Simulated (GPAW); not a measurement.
# Ballistic transport through a Ge chain with one Se atom in line, cheap and dear, part 2 of 2

How well does a Ge chain with one Se atom in line conduct at low bias, and how far do basis and functional move the answer?

GPAW 26.7.0; GPAW LCAO, PAW setups; Landauer transmission from Green's functions with principal layers (ASE), zero bias.

So far, transmission at the Fermi level (one spin): step 2 (double-zeta polarised basis, PBE, GPAW) 2.56; step 3 (basis szp(dzp), PBE, GPAW) 2.57; step 4 (basis sz(dzp), PBE, GPAW) 2.58; step 5 (RPBE) 2.55.

**8. SCF mesh 1×1×1, broadening 0.01**

The SCF mesh sets the Fermi level of the repeated cell. The broadening keeps the Green's functions finite; too large a value absorbs electrons where channels are open and leaks them where none are.

This step: GPAW LCAO, PAW setups; Landauer transmission from Green's functions with principal layers (ASE), zero bias (GPAW 26.7.0).

The input, run.py:

```python
import json
import numpy as np
from ase import Atoms
from ase.transport.calculators import TransportCalculator
from gpaw import GPAW, FermiDirac
from gpaw.lcao.tools import get_lcao_hamiltonian
from scipy.linalg import eigh

# The junction with lead layers at both ends, along the third cell vector
device = Atoms(
    ['Ge', 'Ge', 'Ge', 'Ge', 'Ge', 'Se', 'Ge', 'Ge', 'Ge', 'Ge', 'Ge'],
    positions=[
        [4.50000, 4.50000, 1.17500],
        [4.50000, 4.50000, 3.52500],
        [4.50000, 4.50000, 5.87500],
        [4.50000, 4.50000, 8.22500],
        [4.50000, 4.50000, 10.57500],
        [4.50000, 4.50000, 12.85140],
        [4.50000, 4.50000, 15.12780],
        [4.50000, 4.50000, 17.47780],
        [4.50000, 4.50000, 19.82780],
        [4.50000, 4.50000, 22.17780],
        [4.50000, 4.50000, 24.52780]],
    cell=[[9.0, 0.0, 0.0], [0.0, 9.0, 0.0], [0.0, 0.0, 25.7028]],
    pbc=True)

# One principal layer of the lead: the first 3 atoms of the device
lead = Atoms(
    ['Ge', 'Ge', 'Ge'],
    positions=[
        [4.50000, 4.50000, 1.17500],
        [4.50000, 4.50000, 3.52500],
        [4.50000, 4.50000, 5.87500]],
    cell=[[9.0, 0.0, 0.0], [0.0, 9.0, 0.0], [0.0, 0.0, 7.05]],
    pbc=True)

settings = dict(mode='lcao', basis='dzp', xc='PBE', h=0.2,
                occupations=FermiDirac(0.1), maxiter=250,
                mixer=dict(beta=0.1, nmaxold=8, weight=100.0),
                convergence=dict(density=0.0001))
energies = np.arange(-3, 3 + 1e-9, 0.075)
eta = 0.01
n1, n2 = 1, 1
# k and -k transmit alike, so half of the mesh across the current serves
mesh = [(i, j) for i in range(n1) for j in range(n2) if (i, j) <= (-i % n1, -j % n2)]
weights = np.array([1 if (i, j) == (-i % n1, -j % n2) else 2 for i, j in mesh]) / (n1 * n2)

# [... helper functions left out ...]
fermi_lead = ground_state(lead, (1, 1, 16), 'lead.txt')
fermi_device = ground_state(device, (1, 1, 1), 'device.txt')
# [... loop over the mesh left out, but for ...]
        # Shift the lead onto the potential of the device's first layer
        shift = ((H[:, 0, 0] - H0[:, 0, 0]) / S0[0, 0]).real.mean()
# [...]
kT = 8.617333e-5 * 77
bias = [0.1, 0.2, 0.5, 1.0, 1.5, 2.0]
# [... integrals and printing left out ...]
```

Launch:

```bash
$ OMP_NUM_THREADS=1 OPENBLAS_NUM_THREADS=1 python run.py
```

Output:

```text
basis functions: device 143, principal layer 39
Fermi level: lead -3.5427 eV, device -3.4319 eV; lead shifted by -0.2123 eV
largest coupling past the next layer 9.77e-06 eV, largest misfit of the first layer 0.083 eV
  E-E_F (eV)   T (one spin)  channels
    -3.000    9.1473e-01    1.0000
    -2.925    9.3641e-01    1.0000
    -2.850    9.4584e-01    1.0000
    -2.775    9.5007e-01    1.0000
    -2.700    9.5187e-01    1.0000
    -2.625    9.5250e-01    1.0000
    -2.550    9.5254e-01    1.0000
    -2.475    9.5230e-01    1.0000
    -2.400    9.5192e-01    1.0000
    -2.325    9.5149e-01    1.0000
    -2.250    9.5102e-01    1.0000
    -2.175    9.5054e-01    1.0000
    -2.100    9.5005e-01    1.0000
    -2.025    9.4954e-01    1.0000
    -1.950    9.4900e-01    1.0000
    -1.875    9.4842e-01    1.0000
[...]
2.475    2.1606e+00    3.0000
     2.550    2.1577e+00    3.0000
     2.625    2.1506e+00    3.0000
     2.700    2.1385e+00    3.0000
     2.775    2.1208e+00    3.0000
     2.850    2.0969e+00    3.0000
     2.925    2.0669e+00    3.0000
     3.000    2.0310e+00    3.0000
conductance at 77 K: 2.3707 G0 a cell; thermopower 0.08049 uV/K
current from the zero-bias T(E) at 0.1 V: 18.359 uA
current from the zero-bias T(E) at 0.2 V: 36.685 uA
current from the zero-bias T(E) at 0.5 V: 91.088 uA
current from the zero-bias T(E) at 1.0 V: 177.77 uA
current from the zero-bias T(E) at 1.5 V: 257.74 uA
current from the zero-bias T(E) at 2.0 V: 333.55 uA
```

The job ended after 45 s (1 thread of Arm Neoverse N1, shared host; peak memory 0.82 GiB).

The run finished with changed settings (scf_mesh = [1, 1, 1] and eta = 0.01); it serves as a test.

Side by side:

```csv
quantity,this run,sound run,difference
conductance (G₀),2.3707,2.5583,-0.188
largest misfit of the first principal layer (eV),0.082598,0.047986,0.0346
shift that aligns the lead (eV),-0.21234,0.047578,-0.260
transmission at the Fermi level (one spin),2.3714,2.5588,-0.187
```

The shift that aligns the lead changes sign: -0.212 eV against 0.0476 eV.

**9. Density threshold 0.001: conv = 0.001**

The Hamiltonian is taken from the last density. The density threshold is one of the tests that end the cycle; the energy must settle too, so a loose value may not be the test that decides.

run.py: that of step 8 with these lines changed.

```diff
@@ -39,5 +39,5 @@
                 mixer=dict(beta=0.1, nmaxold=8, weight=100.0),
-                convergence=dict(density=0.0001))
+                convergence=dict(density=0.001))
 energies = np.arange(-3, 3 + 1e-9, 0.075)
-eta = 0.01
+eta = 0.0001
 n1, n2 = 1, 1
@@ -49,3 +49,3 @@
 fermi_lead = ground_state(lead, (1, 1, 16), 'lead.txt')
-fermi_device = ground_state(device, (1, 1, 1), 'device.txt')
+fermi_device = ground_state(device, (1, 1, 3), 'device.txt')
 # [... loop over the mesh left out, but for ...]
```

Output:

```text
basis functions: device 143, principal layer 39
Fermi level: lead -3.5436 eV, device -3.4901 eV; lead shifted by 0.0483 eV
largest coupling past the next layer 9.77e-06 eV, largest misfit of the first layer 0.048 eV
  E-E_F (eV)   T (one spin)  channels
    -3.000    3.4612e-04    0.0000
    -2.925    4.1036e-01    1.0000
    -2.850    8.2613e-01    1.0000
    -2.775    9.3258e-01    1.0000
    -2.700    9.7183e-01    1.0000
    -2.625    9.8851e-01    1.0000
    -2.550    9.9584e-01    1.0000
    -2.475    9.9878e-01    1.0000
    -2.400    9.9951e-01    1.0000
    -2.325    9.9909e-01    1.0000
    -2.250    9.9805e-01    1.0000
    -2.175    9.9671e-01    1.0000
    -2.100    9.9522e-01    1.0000
    -2.025    9.9369e-01    1.0000
    -1.950    9.9218e-01    1.0000
    -1.875    9.9072e-01    1.0000
[...]
2.475    2.2845e+00    3.0000
     2.550    2.2714e+00    3.0000
     2.625    2.2575e+00    3.0000
     2.700    2.2431e+00    3.0000
     2.775    2.2282e+00    3.0000
     2.850    2.2130e+00    3.0000
     2.925    2.1975e+00    3.0000
     3.000    2.1816e+00    3.0000
conductance at 77 K: 2.559 G0 a cell; thermopower -0.1456 uV/K
current from the zero-bias T(E) at 0.1 V: 19.821 uA
current from the zero-bias T(E) at 0.2 V: 39.616 uA
current from the zero-bias T(E) at 0.5 V: 98.583 uA
current from the zero-bias T(E) at 1.0 V: 193.73 uA
current from the zero-bias T(E) at 1.5 V: 281.33 uA
current from the zero-bias T(E) at 2.0 V: 358.41 uA
```

The job ended after 38 s (1 thread; peak memory 0.83 GiB).

This step gave:

```yaml
conductance: 2.559 G₀
largest_coupling_past_the_next_principal_layer: 9.77e-6 eV
largest_misfit_of_the_first_principal_layer: 0.04840 eV
shift_that_aligns_the_lead: 0.04826 eV
transmission_at_the_fermi_level_one_spin: 2.559
```

One spin. The transmission, zone mean by energy, zero at the Fermi level:

```csv
energy (eV),"transmission, zone mean"
-3.000,3.5e-4
-2.475,0.999
-2.025,0.994
-1.500,0.984
-0.975,1.38
-0.525,2.20
0.000,2.56
0.150,2.57
0.525,2.52
0.975,2.39
1.500,2.34
2.025,2.34
2.475,2.28
3.000,2.18
```

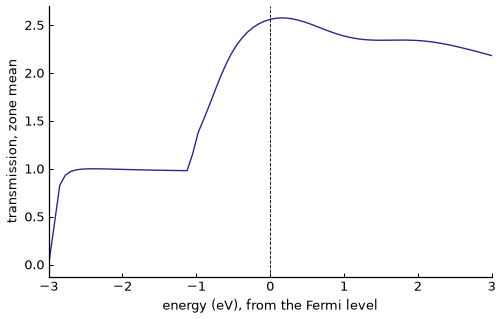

Transmission, zone mean, plotted against energy.

Crossings of the lead's bands, unfolded to its shortest repeat. The open channels, zone mean by energy, zero at the Fermi level:

```csv
energy (eV),"open channels, zone mean"
-3.0000,0
-2.7750,1
-2.4750,1
-2.2500,1
-2.0250,1
-1.7250,1
-1.5000,1
-1.2750,1
-0.9750,3
-0.7500,3
-0.5250,3
-0.2250,3
0.0000,3
0.2250,3
0.5250,3
0.7500,3
0.9750,3
1.2750,3
1.5000,3
1.7250,3
2.0250,3
2.2500,3
2.4750,3
2.7750,3
3.0000,3
```

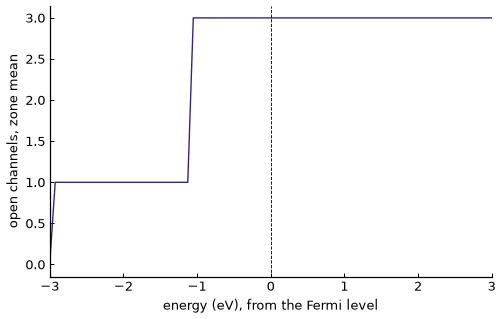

Open channels, zone mean, plotted against energy.

Not self-consistent under bias; the bias window is split evenly. Current through one cell, from the zero-bias transmission against bias:

```csv
bias (V),"current through one cell, from the zero-bias transmission (μA)"
0.100,19.8
0.200,39.6
0.500,98.6
1.000,194
1.500,281
2.000,358
```

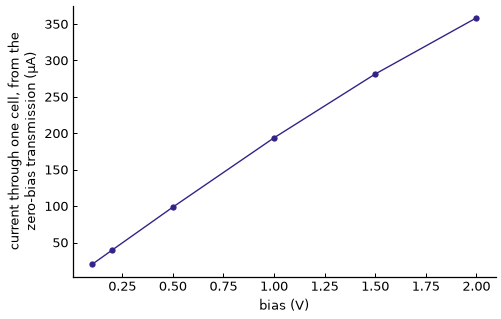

Current through one cell, from the zero-bias transmission, plotted against bias.

The transmission of the three most open eigenchannels by energy, zero at the Fermi level:

```csv
energy (eV),channel 1,channel 2 = channel 3
-3.000,3.5e-4,0
-2.475,0.999,0
-2.025,0.994,0
-1.500,0.984,0
-0.975,0.978,0.200
-0.525,0.974,0.614
0.000,0.968,0.796
0.525,0.963,0.777
0.975,0.960,0.716
1.500,0.957,0.692
2.025,0.955,0.691
2.475,0.953,0.666
3.000,0.950,0.616
```

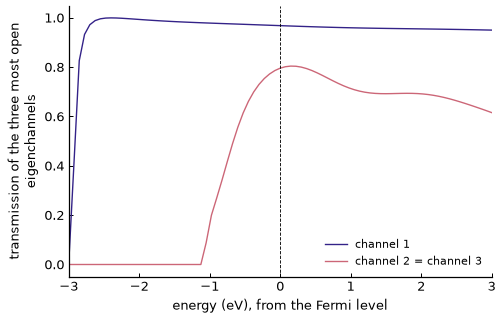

Transmission of the three most open eigenchannels against energy.

The conductance equals that of the dzp run to 0.2 %.

**10. What came out**

| Quantity | Value |
| --- | --- |
| conductance | 2.56 G₀ |
| transmission at the Fermi level, mean of the spins | 2.56 |
| thermopower | about 0 (under 1.5 μV/K) |
| open channels of the lead there | 3 |

In words: In the dzp basis the junction conducts 2.56 G₀ at 77 K, with T = 2.56 a spin at the Fermi level; the sz basis reaches that conductance within 10 %. The scatterer reflects about 15 % of the incoming channels at the Fermi level. At the Fermi level the three most open eigenchannels pass 0.97, 0.80 and 0.80. Measured against the first run (dzp), the nearest curve is that of dzp-RPBE (r.m.s. 0.058) and the farthest that of sz (0.16). Over the compared runs wall time goes from 29 s (sz) to 48 s (dzp-RPBE), on a shared host. The geometry was built from estimated bond lengths and not relaxed, so the numbers describe this model structure. An evenly spaced straight chain is an idealisation: free chains tend to dimerise, zigzag or, where a band edge lies near the Fermi level, turn magnetic. The currents use the zero-bias T(E) throughout, which holds only while the bias is small against the distance to the nearest feature. The energy step is wider than the thermal energy, so the conductance and thermopower rest on interpolation of T(E).

[Logs are printed without paths, hosts, clocks, repeated set-up lines and the standing remarks that a program may print on its own settings, such as how far it seeks lower states.]

[Hosts, paths, dates, database ids (printed as entryN), source tags and the programs' standing remarks are cut or masked in the printed files.]
